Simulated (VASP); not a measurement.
# Density of states by layer: Y(101̄0)

A slab of 12 layers with Y(101̄0) faces, relaxed. Calculated in VASP with the PBE functional (a plane-wave cutoff of 320 eV and 8 × 6 × 1 k-points). The map gives each layer's density of states an atom. Energies come in steps of 0.2 eV.

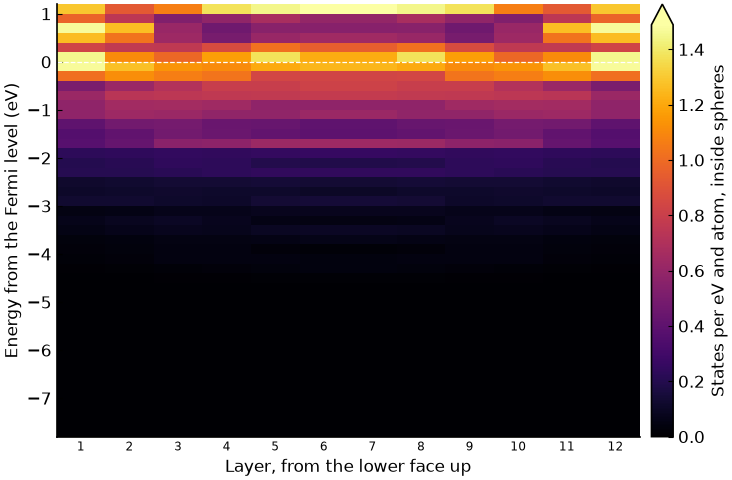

On average between 0 and 1 eV the outermost layers have 1.2 states per eV and atom, the middle layer 0.79.

Run time: 3.4 min on 4 MPI ranks of Intel Xeon 6975P-C (Granite Rapids), shared host (VASP, SCF, PBE, Y, 12 atoms, k-mesh 8×6×1, cutoff 320 eV).
